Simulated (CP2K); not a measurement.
# Core excitations of sulfamide at the O K edge

Sulfamide (N₂H₄SO₂) as a free molecule: its O 1s excitations, computed by linear-response time-dependent DFT in CP2K (PBE with 45 % exact exchange, aug-cc-pVDZ basis) at a relaxed geometry; the core level is corrected by the GW2X method. Each line is drawn as a Gaussian of 0.6 eV full width. The dashed line marks the ionisation threshold.

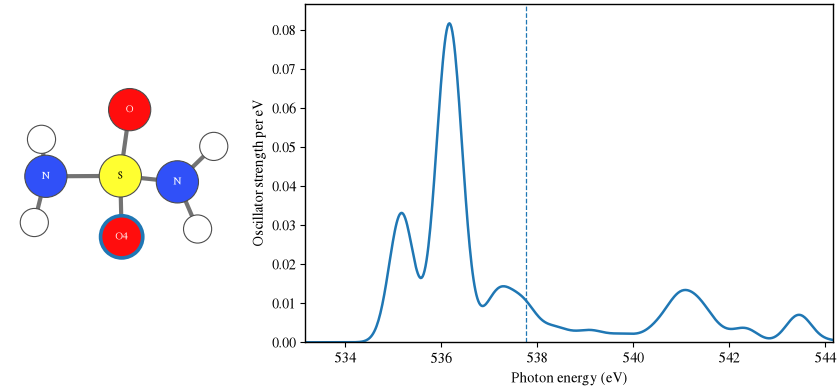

The first maximum lies at 535.2 eV, 2.6 eV below the threshold at 537.8 eV. O4 stands for two atoms with the same bonds; the curves are for one atom. Vibrations and relativity are left out; lines and thresholds can be off by up to about 3 eV. Lines above the threshold stand for a continuum and depend on the basis set.

Cost of the run (CP2K, core-level spectrum, PBEh(45%), all-electron, H4N2O2S, 9 atoms, basis aug-cc-pVDZ): 20 s of wall time on 2 threads of Arm Neoverse V1, shared host.
